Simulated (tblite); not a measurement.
**CH6N2Si (SMILES NC1N[SiH2]1): GFN2-xTB**

Aim: the electronic atomisation energy of CH6N2Si at GFN2-xTB, from 5 runs. 

The calculation is run with tblite 0.8.0.

15 further runs of the same task are left out: 15 set aside as unsound or not needed.

### 1 The system as given

CH6N2Si has 10 atoms, charge 0, and is taken as a singlet. SMILES: `NC1N[SiH2]1`. The coordinates come from a GFN2-xTB relaxation. This is one conformer, not always the lowest.

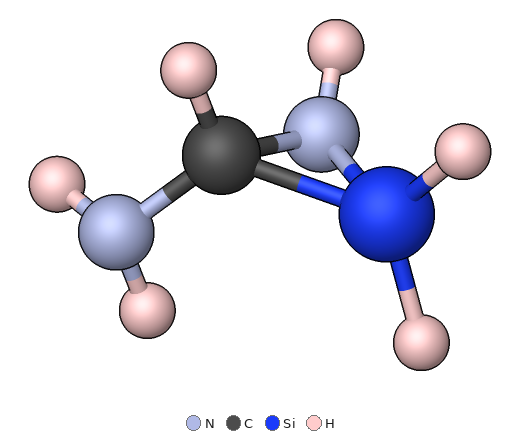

The structure, seen from a chosen angle (nitrogen light blue, carbon dark grey, silicon blue, hydrogen pink).

### 2 Energy and gradient at GFN2-xTB

input.xyz

```xyz
10
start geometry
N     -0.914700     1.060460     0.887550
C      0.250780     0.444900     0.349960
N      0.186100     0.031630    -1.084320
Si     0.406800    -1.365370    -0.099050
H     -1.740090     0.544090     0.604890
H     -1.014700     2.013250     0.544180
H      1.138250     1.004620     0.635090
H      0.760780     0.485000    -1.776690
H     -0.771700    -2.208730    -0.136280
H      1.698480    -2.009840     0.074660
```

xtb_job.py

```python
"""GFN2-xTB energy and gradient"""
import json
import numpy as np
from tblite.interface import Calculator
from tblite.interface import symbols_to_numbers

symbols = list(map(str, np.loadtxt("input.xyz", skiprows=2, usecols=0, dtype=str, ndmin=1)))
numbers = np.array(symbols_to_numbers(symbols))
positions = np.loadtxt("input.xyz", skiprows=2, usecols=(1, 2, 3), ndmin=2) / 0.52917721

calculator = Calculator("GFN2-xTB", numbers, positions, charge=0, uhf=0)
calculator.set("accuracy", 0.1)
calculator.add("spin-polarization", 1.0)
wfn = calculator.singlepoint()

print(f"Total energy: {wfn.get('energy') * 27.211386:.8f} eV")
eps = np.atleast_2d(wfn.get("orbital-energies")) * 27.211386
occ = np.atleast_2d(wfn.get("orbital-occupations"))
filled = occ.sum(axis=0) if eps.shape[0] == 1 else occ[0]
homo = np.nonzero(filled > 0.5)[0].max()
print(f"HOMO {eps[0, homo]:.4f} eV")
if homo + 1 < eps.shape[1]:
    print(f"LUMO {eps[0, homo + 1]:.4f} eV, gap {eps[0, homo + 1] - eps[0, homo]:.4f} eV")
mu = wfn.get("dipole") * 2.541746
print(f"|mu|: {np.linalg.norm(mu):.4f} D, components " + " ".join(f"{c:.4f}" for c in mu))
q = wfn.get("charges")
g = wfn.get("gradient")
print("atom     charge      dE/dx        dE/dy        dE/dz   (Eh/bohr)")
for i, s in enumerate(symbols):
    print(f"{s:<2}{i + 1:<3} {q[i]:9.4f} {g[i, 0]:12.7f} {g[i, 1]:12.7f} {g[i, 2]:12.7f}")
print(f"gradient norm {np.linalg.norm(g):.6f} Eh/bohr")
out = {k: np.asarray(wfn.get(k)).tolist() for k in ("energy", "gradient", "charges", "dipole", "orbital-energies", "orbital-occupations")}
out.update(symbols=symbols, positions=(positions * 0.529177210903).tolist())
json.dump(out, open("results.json", "w"))
```

Started as:

```bash
$ python xtb_job.py
```

The log of the run:

```text
------------------------------------------------------------
  cycle        total energy    energy error   density error
------------------------------------------------------------
      1     -12.48820775793  -1.2633185E+01   1.9289402E-01
      2     -12.67975022222  -1.9154246E-01   7.8357989E-02
      3     -12.70858126559  -2.8831043E-02   6.3644556E-02
      4     -12.71993418659  -1.1352921E-02   2.3198343E-02
      5     -12.72207221965  -2.1380331E-03   1.3891538E-02
      6     -12.72214544725  -7.3227600E-05   5.0841583E-03
      7     -12.72229064091  -1.4519366E-04   2.3303793E-03
      8     -12.72231137596  -2.0735051E-05   3.9982069E-04
      9     -12.72231111704   2.5892449E-07   3.0562963E-04
     10     -12.72231148685  -3.6981053E-07   1.0084514E-04
     11     -12.72231154181  -5.4960960E-08   1.6327710E-05
     12     -12.72231154347  -1.6631816E-09   2.7364529E-06
     13     -12.72231154348  -1.0675905E-11   6.4957977E-07
------------------------------------------------------------

 total:                                   0.013 sec
Total energy: -346.19173022 eV
HOMO -9.3878 eV
LUMO -5.4765 eV, gap 3.9113 eV
|mu|: 1.2795 D, components 0.6433 -0.6138 -0.9201
atom     charge      dE/dx        dE/dy        dE/dz   (Eh/bohr)
N 1     -0.3411    0.0001190   -0.0001250    0.0002205
C 2      0.0205   -0.0002067   -0.0002193   -0.0003129
N 3     -0.3729    0.0001185    0.0004252   -0.0003421
Si4      0.4379   -0.0000267   -0.0002273    0.0001564
H 5      0.1442   -0.0000793   -0.0000121   -0.0000796
H 6      0.1429    0.0000244    0.0002424   -0.0000123
H 7     -0.0072    0.0000580    0.0000656    0.0000505
H 8      0.1276   -0.0001990   -0.0000872    0.0001905
H 9     -0.0725    0.0000140    0.0000281    0.0000072
H 10    -0.0794    0.0001776   -0.0000904    0.0001219
gradient norm 0.000937 Eh/bohr
```

It took 0.35 s on 1 thread of Intel Xeon at 2.50GHz (Skylake/Cascade Lake), shared host.

### 3 The C atom: the energy at GFN2-xTB

start.xyz

```xyz
1
start geometry
C      0.000000     0.000000     0.000000
```

xtb_job.py

```python
import json
import numpy as np
from tblite.interface import Calculator
from tblite.interface import symbols_to_numbers

symbols = list(map(str, np.loadtxt("start.xyz", skiprows=2, usecols=0, dtype=str, ndmin=1)))
numbers = np.array(symbols_to_numbers(symbols))
positions = np.loadtxt("start.xyz", skiprows=2, usecols=(1, 2, 3), ndmin=2) / 0.529177210903

calculator = Calculator("GFN2-xTB", numbers, positions, charge=0, uhf=2)
calculator.set("accuracy", 0.1)
calculator.add("spin-polarization", 1.0)
res = calculator.singlepoint()

print(f"total energy: {res.get('energy') * 2625.4996:.8f} kJ/mol")
eps = np.atleast_2d(res.get("orbital-energies")) * 27.211386
occ = np.atleast_2d(res.get("orbital-occupations"))
filled = occ.sum(axis=0) if eps.shape[0] == 1 else occ[0]
homo = np.nonzero(filled > 0.5)[0].max()
print(f"HOMO {eps[0, homo]:.4f} eV")
if homo + 1 < eps.shape[1]:
    print(f"LUMO {eps[0, homo + 1]:.4f} eV, gap {eps[0, homo + 1] - eps[0, homo]:.4f} eV")
mu = res.get("dipole") * 2.541746
print(f"Dipole moment: {np.linalg.norm(mu):.4f} D, components " + " ".join(f"{c:.4f}" for c in mu))
q = res.get("charges")
print("Charges:", " ".join(f"{s}{i + 1}={c:+.4f}" for i, (s, c) in enumerate(zip(symbols, q))))
out = {k: np.asarray(res.get(k)).tolist() for k in ("energy", "gradient", "charges", "dipole", "orbital-energies", "orbital-occupations")}
out.update(symbols=symbols, positions=(positions * 0.529177210903).tolist())
json.dump(out, open("results.json", "w"))
```

Run the same way, it converges to -1.83865 Eh (log not shown).

### 4 The H atom: a single-point energy at GFN2-xTB

job.py

```python
"""GFN2-xTB single point with ASE"""
import json
import numpy as np
from ase import Atoms
from tblite.ase import TBLite
from ase.units import Debye

system = Atoms(
    symbols=["H"],
    positions=[
        [0.000000, 0.000000, 0.000000],
    ],
)
start = system.get_positions()

system.calc = TBLite(
    method="GFN2-xTB",
    multiplicity=2,
    accuracy=0.1,
    spin_polarization=1.0,
)
print(f"E: {system.get_potential_energy():.6f} eV")
print(f"Dipole: {np.linalg.norm(system.get_dipole_moment()) / Debye:.4f} D")
print("Charges:", np.round(system.get_charges(), 4))
json.dump(dict(energy=system.get_potential_energy(), forces=system.get_forces().tolist(), dipole=system.get_dipole_moment().tolist(), charges=system.get_charges().tolist(),
               symbols=system.get_chemical_symbols(), start=start.tolist(), final=system.positions.tolist()), open("results.json", "w"))
```

Run the same way, it converges to -0.42930 Eh (log not shown).

### 5 The N atom: the energy at GFN2-xTB

job.py

```python
import json
import numpy as np
from tblite.interface import Calculator

symbols = ["N"]
numbers = np.array([7])
positions = np.array([  # bohr
    [0.000000, 0.000000, 0.000000],
])

xtb = Calculator("GFN2-xTB", numbers, positions, charge=0, uhf=3)
xtb.set("accuracy", 0.1)
xtb.add("spin-polarization", 1.0)
res = xtb.singlepoint()

print(f"Total energy: {res.get('energy') * 627.5095:.8f} kcal/mol")
eps = np.atleast_2d(res.get("orbital-energies")) * 27.211386
occ = np.atleast_2d(res.get("orbital-occupations"))
filled = occ.sum(axis=0) if eps.shape[0] == 1 else occ[0]
homo = np.nonzero(filled > 0.5)[0].max()
print("  MO   occupation   energy/eV")
for i in range(max(0, homo - 4), min(eps.shape[1], homo + 5)):
    print(f"{i + 1:4d} {filled[i]:10.4f} {eps[0, i]:12.4f}")
mu = res.get("dipole") * 2.541746
print(f"dipole: {np.linalg.norm(mu):.4f} D, components " + " ".join(f"{c:.4f}" for c in mu))
q = res.get("charges")
print("Charges:", " ".join(f"{s}{i + 1}={c:+.4f}" for i, (s, c) in enumerate(zip(symbols, q))))
out = {k: np.asarray(res.get(k)).tolist() for k in ("energy", "gradient", "charges", "dipole", "orbital-energies", "orbital-occupations")}
out.update(symbols=symbols, positions=(positions * 0.529177210903).tolist())
json.dump(out, open("results.json", "w"))
```

Started as:

```bash
$ python job.py
```

The log of the run:

```text
------------------------------------------------------------
  cycle        total energy    energy error   density error
------------------------------------------------------------
      1     -2.720349161272  -2.7203492E+00   6.5712874E-01
      2     -2.720349161272   0.0000000E+00   3.9427724E-01
      3     -2.720349161272   0.0000000E+00   2.3654269E-05
      4     -2.720349161272   0.0000000E+00   1.7470453E-13
------------------------------------------------------------

 total:                                   0.001 sec
Total energy: -1707.04494202 kcal/mol
  MO   occupation   energy/eV
   1     1.0000     -18.8617
   2     1.0000     -14.7496
   3     1.0000     -14.7496
   4     1.0000     -14.7496
dipole: 0.0000 D, components 0.0000 0.0000 0.0000
Charges: N1=+0.0000
```

It took 0.31 s on 1 thread of Intel Xeon at 2.50GHz (Skylake/Cascade Lake), shared host.

### 6 The Si atom: a single-point energy at GFN2-xTB

molecule.xyz

```xyz
1

Si     0.000000     0.000000     0.000000
```

script.py

```python
import json
import numpy as np
from ase.io import read
from tblite.ase import TBLite
from ase.units import kcal, mol as mol_
from ase.units import Debye

system = read("molecule.xyz")
start = system.get_positions()

system.calc = TBLite(
    method="GFN2-xTB",
    multiplicity=3,
    accuracy=0.1,
    spin_polarization=1.0,
    verbosity=0,
)
print(f"E: {system.get_potential_energy() / (kcal / mol_):.6f} kcal/mol")
print(f"Dipole: {np.linalg.norm(system.get_dipole_moment()) / Debye:.4f} D")
for a, q in zip(system, system.get_charges()):
    print(f"{a.symbol}{a.index + 1} {q:+.4f}")
json.dump(dict(energy=system.get_potential_energy(), forces=system.get_forces().tolist(), dipole=system.get_dipole_moment().tolist(), charges=system.get_charges().tolist(),
               symbols=system.get_chemical_symbols(), start=start.tolist(), final=system.positions.tolist()), open("results.json", "w"))
```

Started as:

```bash
$ python script.py
```

The log of the run:

```text
E: -1002.986005 kcal/mol
Dipole: 0.0000 D
Si1 -0.0000
```

It took 1.5 s on 1 thread of Intel Xeon at 2.50GHz (Skylake/Cascade Lake), shared host; peak memory 0.088 GiB.

### 7 What came out

At GFN2-xTB:

| quantity | value |
| --- | --- |
| molecule: total energy | -12.72231 Eh |
| molecule: dipole moment | 1.28 D |
| molecule: HOMO energy | -9.39 eV |
| molecule: LUMO energy | -5.48 eV |
| molecule: HOMO–LUMO gap | 3.91 eV |
| molecule: largest force on an atom | 0.029 eV/Å |
| C atom: total energy | -1.83865 Eh |
| C atom: dipole moment | 0.00 D |
| C atom: HOMO energy (as the program lists it) | -14.11 eV |
| C atom: largest force on an atom | 0.000 eV/Å |
| H atom: total energy | -0.42930 Eh |
| H atom: dipole moment | 0.00 D |
| H atom: largest force on an atom | 0.000 eV/Å |
| N atom: total energy | -2.72035 Eh |
| N atom: dipole moment | 0.00 D |
| N atom: HOMO energy (as the program lists it) | -14.75 eV |
| N atom: largest force on an atom | 0.000 eV/Å |
| Si atom: total energy | -1.59836 Eh |
| Si atom: dipole moment | 0.00 D |
| Si atom: largest force on an atom | 0.000 eV/Å |
| electronic atomisation energy | 34.527 eV |

What this shows: Taking the molecule apart into free atoms costs 34.53 eV (796 kcal/mol), before zero-point energy and without spin-orbit coupling. Tight-binding and semi-empirical models aren't fitted to free atoms, so this value can be far from the true one. Mulliken charges (molecule) run from -0.37 on N3 to +0.44 on Si4.
